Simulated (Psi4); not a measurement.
## Energy and gradient calculation, with input and output: CHClFNSi

System: CHClFNSi, SMILES N#C[SiH](F)Cl.
Method: PBE0/cc-pVDZ, RKS (Psi4 1.11).

The geometry comes from this level: PBE0-D4/def2-TZVP.

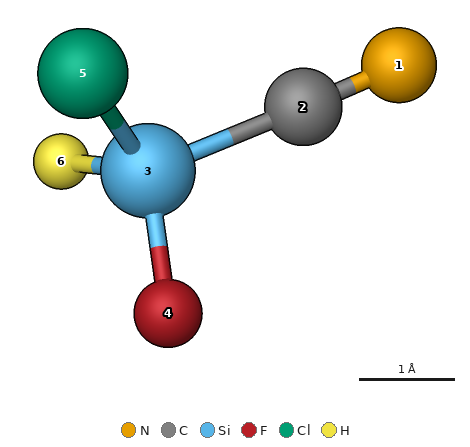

*The input geometry (ball-and-stick view, seen at a tilt; atoms are numbered from 1 in the order of the input).*

Bond lengths as drawn: Cl–Si 2.02 Å, C–N 1.15 Å, C–Si 1.84 Å, F–Si 1.58 Å and H–Si 1.47 Å.

## Results in brief

- outcome: converged
- total energy: −942.614855 hartree
- basis functions: 83
- largest force: 2.047 eV/Å
- HOMO: −10.01 eV
- LUMO: −1.21 eV
- dipole moment: 2.46 D
- hardware: 1 thread of AMD EPYC (Zen 3), 16 GiB of memory available, shared host
- wall time: 14 s
- peak memory: 0.52 GiB

## Input (chclfnsi.py)
```python
import psi4

psi4.set_memory('1600 MB')
psi4.set_num_threads(1)
psi4.set_output_file('run.log', False)

geom = psi4.geometry("""
0 1
N     -1.977800     0.308700     1.400100
C     -1.043300     0.191200     0.738300
Si     0.411900    -0.001400    -0.370200
F      1.492700     1.050000     0.097500
Cl     1.130200    -1.872300    -0.149400
H      0.028400     0.259800    -1.762400
symmetry c1
""")

psi4.set_options({
    'basis': 'cc-pVDZ',
    'scf_type': 'df',
    'damping_percentage': 30,
})

E, wfn = psi4.gradient('pbe0', return_wfn=True)
print('gradient / Eh bohr^-1')
print(E.np.round(6))
print(f'energy = {wfn.energy():.10f} Eh')
```

Launched with:
```bash
python chclfnsi.py
```

## What the program printed
```
:19:42:42,45 INFO     [psi4.driver.driver:647] Return gradient(): -942.6148547671598
:19:42:42,46 INFO     [psi4.driver.driver:648] [[ 0.0220037  -0.00283211 -0.0155986 ]
 [-0.01688817  0.00233903  0.01174695]
 [ 0.02641502  0.01560203  0.01228913]
 [-0.02743254 -0.02627596 -0.01190586]
 [-0.00493943  0.01196892 -0.00140824]
 [ 0.00100443 -0.00076404  0.00468067]]

    h
    h
    h

    -----------------------------------------------------------------------

    Memory:     1.5 GiB
    Threads:    1
                ecpint, einsums, f̶o̶r̶t̶e̶, gauxc, gcp, g̶d̶m̶a̶, geometric, g̶p̶u̶_̶d̶f̶c̶c̶,
                i̶n̶t̶e̶g̶r̶a̶t̶o̶r̶x̶x̶, i̶p̶i̶, libefp, m̶d̶i̶, m̶p̶2̶d̶, m̶r̶c̶c̶, ooo,
                o̶p̶e̶n̶f̶e̶r̶m̶i̶o̶n̶p̶s̶i̶4̶, pcmsolver, p̶s̶i̶4̶f̶o̶c̶k̶c̶i̶, p̶s̶i̶x̶a̶s̶,
                p̶y̶e̶i̶n̶s̶u̶m̶s̶, r̶e̶s̶p̶, s̶i̶m̶i̶n̶t̶, s̶n̶s̶m̶p̶2̶,
                v̶2̶r̶d̶m̶_̶c̶a̶s̶s̶c̶f̶

gradient() will perform analytic gradient computation.

   => Loading Basis Set <=

    Name: CC-PVDZ
    Role: ORBITAL
    Keyword: BASIS

         ---------------------------------------------------------
                                   SCF
                              RKS Reference
                        1 Threads,   1525 MiB Core
         ---------------------------------------------------------

  ==> Geometry <==

    Molecular point group: c1
    Full point group: C1

    Geometry (in Angstrom), charge = 0, multiplicity = 1:

       Center              X                  Y                   Z               Mass
    ------------   -----------------  -----------------  -----------------  -----------------
         N           -2.337747895014     0.663745812104     1.281151416575    14.003074004430
         C           -1.403247895014     0.546245812104     0.619351416575    12.000000000000
         SI           0.051952104986     0.353645812104    -0.489148583425    27.976926534650
         F            1.132752104986     1.405045812104    -0.021448583425    18.998403162730
         CL           0.770252104986    -1.517254187896    -0.268348583425    34.968852682000
         H           -0.331547895014     0.614845812104    -1.881348583425     1.007825032230

  Running in c1 symmetry.

  Rotational constants: A =      0.14835  B =      0.07779  C =      0.05534 [cm^-1]
  Rotational constants: A =   4447.47886  B =   2331.99669  C =   1659.10951 [MHz]
  Nuclear repulsion =  256.963226046751402

  Charge       = 0
  Multiplicity = 1
  Electrons    = 54
  Nalpha       = 27
  Nbeta        = 27

  ==> Algorithm <==

  SCF Algorithm Type is DF.
  DIIS enabled.
  MOM disabled.
  Fractional occupation disabled.
  Guess Type is SAD.
  Energy threshold   = 1.00e-08
  Density threshold  = 1.00e-08
  Integral threshold = 1.00e-12

  ==> Primary Basis <==

  Basis Set: CC-PVDZ
    Blend: CC-PVDZ
    Number of shells: 37
    Number of basis functions: 83
    Number of Cartesian functions: 88
    Spherical Harmonics?: true
    Max angular momentum: 2

  ==> DFT Potential <==

   => LibXC <=

    Version 7.1.2

   => Composite Functional: PBE0 <=

    PBE0 Hyb-GGA Exchange-Correlation Functional

    Deriv               =              1
    GGA                 =           TRUE
    Meta                =          FALSE

    Exchange Hybrid     =           TRUE
    MP2 Hybrid          =          FALSE

   => Exchange Functionals <=

    0.7500   Perdew, Burke & Ernzerhof

   => Exact (HF) Exchange <=

    0.2500               HF

   => Correlation Functionals <=

    1.0000   Perdew, Burke & Ernzerhof

   => LibXC Density Thresholds  <==

    XC_HYB_GGA_XC_PBEH:  1.00E-15

   => Molecular Quadrature <=

    Radial Scheme          =       TREUTLER
    Pruning Scheme         =           NONE
    Nuclear Scheme         =       TREUTLER

    Blocking Scheme        =         OCTREE
    BS radius alpha        =              1
    Pruning alpha          =              1
    Radial Points          =             75
    Spherical Points       =            302
    Total Points           =         128827
    Total Blocks           =           1037
    Max Points             =            256
    Max Functions          =             83
    Weights Tolerance      =       1.00E-15

   => Loading Basis Set <=

    Name: (CC-PVDZ AUX)
    Role: JKFIT
    Keyword: DF_BASIS_SCF

  ==> Integral Setup <==

  DFHelper Memory: AOs need 0.026 GiB; user supplied 0.867 GiB.
  SCF_SUBTYPE=INCORE selected. In-core MEM_DF algorithm will be used.
  Using in-core AOs.

  ==> MemDFJK: Density-Fitted J/K Matrices <==

    J tasked:                   Yes
    K tasked:                   Yes
    wK tasked:                   No
    Memory [MiB]:               887
    Algorithm:                 Core
    Schwarz Cutoff:           1E-12
    Mask sparsity (%):       0.1161
    Fitting Condition:        1E-10

   => Auxiliary Basis Set <=

  Basis Set: (CC-PVDZ AUX)
    Blend: CC-PVDZ-JKFIT
    Number of shells: 153
    Number of basis functions: 457
    Number of Cartesian functions: 528
    Spherical Harmonics?: true
    Max angular momentum: 3

  Cached 100.0% of DFT collocation blocks in 0.251 [GiB].

  Minimum eigenvalue in the overlap matrix is 6.4111670716E-03.
  Reciprocal condition number of the overlap matrix is 1.7111256618E-03.
    Using symmetric orthogonalization.

  ==> Pre-Iterations <==

  SCF Guess: Superposition of Atomic Densities via on-the-fly atomic UHF (no occupation information).

   -------------------------
    Irrep   Nso     Nmo
   -------------------------
     A         83      83
   -------------------------
    Total      83      83
   -------------------------

  ==> Iterations <==

                           Total Energy        Delta E     RMS |[F,P]|

   @DF-RKS iter SAD:  -942.07111577798491   -9.42071e+02   0.00000e+00
   @DF-RKS iter   1:  -942.49616561383937   -4.25050e-01   6.09414e-03 ADIIS/DIIS
   @DF-RKS iter   2:  -942.37703781252787    1.19128e-01   8.85912e-03 ADIIS/DIIS/DAMP=30%
   @DF-RKS iter   3:  -942.38074856889602   -3.71076e-03   2.27417e-03 ADIIS/DIIS/DAMP=30%
   @DF-RKS iter   4:  -942.37971879761255    1.02977e-03   1.39748e-03 ADIIS/DIIS/DAMP=30%
   @DF-RKS iter   5:  -942.56368696979894   -1.83968e-01   7.71717e-04 ADIIS/DIIS/DAMP=30%
   @DF-RKS iter   6:  -942.58566511757886   -2.19781e-02   4.30831e-04 ADIIS/DIIS/DAMP=30%
   @DF-RKS iter   7:  -942.59961421292951   -1.39491e-02   2.33399e-04 ADIIS/DIIS/DAMP=30%
   @DF-RKS iter   8:  -942.60386588316987   -4.25167e-03   1.26451e-04 ADIIS/DIIS/DAMP=30%
   @DF-RKS iter   9:  -942.61256411682029   -8.69823e-03   8.62730e-05 DIIS/DAMP=30%
   @DF-RKS iter  10:  -942.61348045745217   -9.16341e-04   4.74418e-05 DIIS/DAMP=30%
   @DF-RKS iter  11:  -942.61409543938464   -6.14982e-04   2.02742e-05 DIIS/DAMP=30%
   @DF-RKS iter  12:  -942.61464522185975   -5.49782e-04   8.02503e-06 DIIS/DAMP=30%
   @DF-RKS iter  13:  -942.61476865065265   -1.23429e-04   5.76801e-06 DIIS/DAMP=30%
   @DF-RKS iter  14:  -942.61479391465946   -2.52640e-05   2.47856e-06 DIIS/DAMP=30%
   @DF-RKS iter  15:  -942.61482446250682   -3.05478e-05   6.95246e-07 DIIS/DAMP=30%
   @DF-RKS iter  16:  -942.61483644883333   -1.19863e-05   8.96377e-08 DIIS/DAMP=30%
   @DF-RKS iter  17:  -942.61484498225821   -8.53342e-06   2.00989e-07 DIIS/DAMP=30%
   @DF-RKS iter  18:  -942.61484930369443   -4.32144e-06   6.95596e-08 DIIS/DAMP=30%
   @DF-RKS iter  19:  -942.61485290924020   -3.60555e-06   8.96726e-09 DIIS/DAMP=30%
   @DF-RKS iter  20:  -942.61485414720005   -1.23796e-06   3.75879e-08 DIIS/DAMP=30%
   @DF-RKS iter  21:  -942.61485467241914   -5.25219e-07   2.29635e-08 DIIS/DAMP=30%
   @DF-RKS iter  22:  -942.61485489248696   -2.20068e-07   1.06935e-08 DIIS/DAMP=30%
   @DF-RKS iter  23:  -942.61485483563945    5.68475e-08   6.86920e-09 DIIS/DAMP=30%
   @DF-RKS iter  24:  -942.61485482441060    1.12288e-08   4.47004e-09 DIIS/DAMP=30%
   @DF-RKS iter  25:  -942.61485478119801    4.32126e-08   2.46996e-09 DIIS/DAMP=30%
   @DF-RKS iter  26:  -942.61485476612199    1.50760e-08   1.55505e-09 DIIS/DAMP=30%
   @DF-RKS iter  27:  -942.61485476715984   -1.03785e-09   1.42890e-09 DIIS/DAMP=30%
  Energy and wave function converged.

  ==> Post-Iterations <==

   Electrons on quadrature grid:
      Ntotal   =   54.0000211396 ; deviation = 2.114e-05

    Orbital Energies [Eh]
    ---------------------

    Doubly Occupied:

       1A   -101.746865     2A    -66.395554     3A    -24.815752
       4A    -14.429622     5A    -10.280617     6A     -9.565690
       7A     -7.297856     8A     -7.291762     9A     -7.291438
      10A     -5.458318    11A     -3.794537    12A     -3.792776
      13A     -3.790093    14A     -1.266264    15A     -0.959814
      16A     -0.893697    17A     -0.648324    18A     -0.548439
      19A     -0.510966    20A     -0.506081    21A     -0.461379
      22A     -0.429162    23A     -0.401946    24A     -0.390984
      25A     -0.382279    26A     -0.374916    27A     -0.367861

    Virtual:

      28A     -0.044648    29A     -0.034974    30A      0.035913
      31A      0.073014    32A      0.087775    33A      0.137532
      34A      0.157671    35A      0.232040    36A      0.255928
      37A      0.312520    38A      0.358830    39A      0.378598
      40A      0.390117    41A      0.434704    42A      0.487661
      43A      0.520322    44A      0.540530    45A      0.582488
      46A      0.618083    47A      0.626575    48A      0.658522
      49A      0.686456    50A      0.702440    51A      0.742752
      52A      0.793006    53A      0.811058    54A      0.841159
      55A      0.846725    56A      0.863148    57A      0.869457
      58A      0.915111    59A      1.103094    60A      1.110122
      61A      1.118939    62A      1.233426    63A      1.239534
      64A      1.282996    65A      1.311068    66A      1.340482
      67A      1.410665    68A      1.505588    69A      1.524896
      70A      1.585365    71A      1.864074    72A      1.880749
      73A      1.942361    74A      2.255833    75A      2.430639
      76A      2.435380    77A      2.492259    78A      2.842646
      79A      3.544457    80A      3.547424    81A      3.609974
      82A      3.624552    83A      3.842829

    Final Occupation by Irrep:
              A
    DOCC [    27 ]
    NA   [    27 ]
    NB   [    27 ]

  @DF-RKS Final Energy:  -942.61485476715984

   => Energetics <=

    Nuclear Repulsion Energy =            256.9632260467514016
    One-Electron Energy =               -1812.3996122711973840
    Two-Electron Energy =                 667.1956173847720493
    DFT Exchange-Correlation Energy =     -54.3740859274860782
    Empirical Dispersion Energy =           0.0000000000000000
    VV10 Nonlocal Energy =                  0.0000000000000000
    Total Energy =                       -942.6148547671598408

Computation Completed

Properties will be evaluated at   0.000000,   0.000000,   0.000000 [a0]

Properties computed using the SCF density matrix

 Multipole Moments:

 ------------------------------------------------------------------------------------
     Multipole            Electronic (a.u.)      Nuclear  (a.u.)        Total (a.u.)
 ------------------------------------------------------------------------------------

 L = 1.  Multiply by 2.5417464519 to convert [e a0] to [Debye]
 Dipole X            :          2.5248593           -2.0765942            0.4482651
 Dipole Y            :         -0.7835767            0.6456700           -0.1379067
 Dipole Z            :          0.6663015           -1.5122033           -0.8459017
 Magnitude           :                                                    0.9672174

 ------------------------------------------------------------------------------------

	total time  =         11 seconds =       0.18 minutes

         ------------------------------------------------------------
                                   SCF GRAD
         ------------------------------------------------------------

  ==> Geometry <==

    Molecular point group: c1
    Full point group: C1

    Geometry (in Angstrom), charge = 0, multiplicity = 1:

       Center              X                  Y                   Z               Mass
    ------------   -----------------  -----------------  -----------------  -----------------
         N           -2.337747895014     0.663745812104     1.281151416575    14.003074004430
         C           -1.403247895014     0.546245812104     0.619351416575    12.000000000000
         SI           0.051952104986     0.353645812104    -0.489148583425    27.976926534650
         F            1.132752104986     1.405045812104    -0.021448583425    18.998403162730
         CL           0.770252104986    -1.517254187896    -0.268348583425    34.968852682000
         H           -0.331547895014     0.614845812104    -1.881348583425     1.007825032230

  Nuclear repulsion =  256.963226046751402

  ==> Basis Set <==

  Basis Set: CC-PVDZ
    Blend: CC-PVDZ
    Number of shells: 37
    Number of basis functions: 83
    Number of Cartesian functions: 88
    Spherical Harmonics?: true
    Max angular momentum: 2

  ==> DFJKGrad: Density-Fitted SCF Gradients <==

    Gradient:                    1
    J tasked:                  Yes
    K tasked:                  Yes
    wK tasked:                  No
    Integrals threads:           1
    Memory [MiB]:             1144
    Schwarz Cutoff:          1E-12
    Fitting Condition:       1E-10

   => Auxiliary Basis Set <=

  Basis Set: (CC-PVDZ AUX)
    Blend: CC-PVDZ-JKFIT
    Number of shells: 153
    Number of basis functions: 457
    Number of Cartesian functions: 528
    Spherical Harmonics?: true
    Max angular momentum: 3

  ==> DFT Potential <==

   => LibXC <=

    Version 7.1.2

   => Composite Functional: PBE0 <=

    PBE0 Hyb-GGA Exchange-Correlation Functional

    Deriv               =              1
    GGA                 =           TRUE
    Meta                =          FALSE

    Exchange Hybrid     =           TRUE
    MP2 Hybrid          =          FALSE

   => Exchange Functionals <=

    0.7500   Perdew, Burke & Ernzerhof

   => Exact (HF) Exchange <=

    0.2500               HF

   => Correlation Functionals <=

    1.0000   Perdew, Burke & Ernzerhof

   => LibXC Density Thresholds  <==

    XC_HYB_GGA_XC_PBEH:  1.00E-15

   => Molecular Quadrature <=

    Radial Scheme          =       TREUTLER
    Pruning Scheme         =           NONE
    Nuclear Scheme         =       TREUTLER

    Blocking Scheme        =         OCTREE
    BS radius alpha        =              1
    Pruning alpha          =              1
    Radial Points          =             75
    Spherical Points       =            302
    Total Points           =         128827
    Total Blocks           =           1037
    Max Points             =            256
    Max Functions          =             83
    Weights Tolerance      =       1.00E-15

  -Total Gradient:
     Atom            X                  Y                   Z
    ------   -----------------  -----------------  -----------------
       1        0.022003700962    -0.002832107301    -0.015598604126
       2       -0.016888169511     0.002339030134     0.011746948468
       3        0.026415022792     0.015602034384     0.012289126211
       4       -0.027432535663    -0.026275962390    -0.011905864977
       5       -0.004939429772     0.011968918445    -0.001408240104
       6        0.001004433247    -0.000764036408     0.004680673730

	total time  =          2 seconds =       0.03 minutes
```

## Standard output
```
gradient / Eh bohr^-1
[[ 0.022004 -0.002832 -0.015599]
 [-0.016888  0.002339  0.011747]
 [ 0.026415  0.015602  0.012289]
 [-0.027433 -0.026276 -0.011906]
 [-0.004939  0.011969 -0.001408]
 [ 0.001004 -0.000764  0.004681]]
energy = -942.6148547672 Eh
```

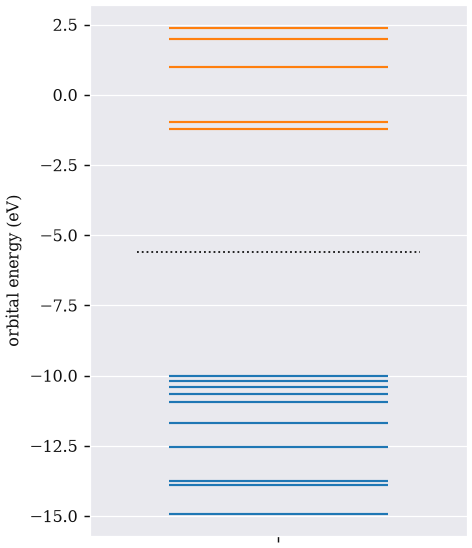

*Orbital energies near the frontier; the dotted line parts filled from empty levels, and levels within 0.02 eV of each other stand side by side.*

Highest filled −10.01 eV, lowest empty −1.21 eV, 8.80 eV apart.
